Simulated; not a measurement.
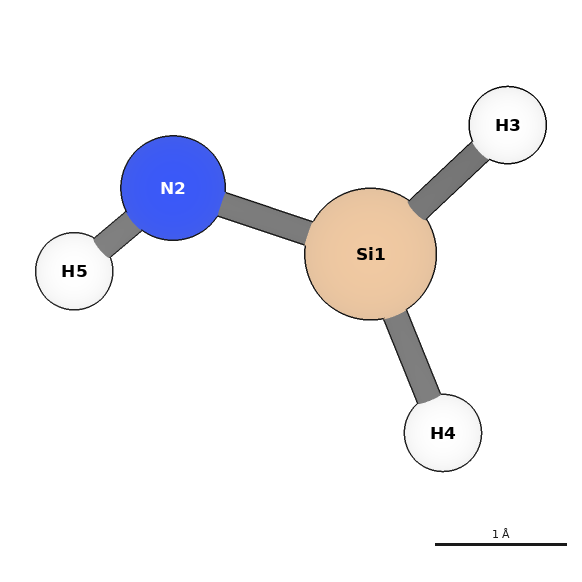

Orthographic view with a scale bar. The computed structure is the end point of a PBE0-D4/def2-TZVP optimisation.

Write Cartesian coordinates in Å in the frame of the picture: x to the right, y up, z towards the viewer, origin at the mean of the atomic positions.

```xyz
5
H3NSi
Si   0.43   0.00   0.05
N   -1.07   0.51  -0.02
H    1.48   0.99   0.39
H    0.99  -1.36  -0.17
H   -1.83  -0.13  -0.25
```

The PBE0-D4/def2-TZVP relaxation behind this (5 atoms in its input) took 4.3 s of wall time on 4 threads (processor not recorded). The program was a development build.
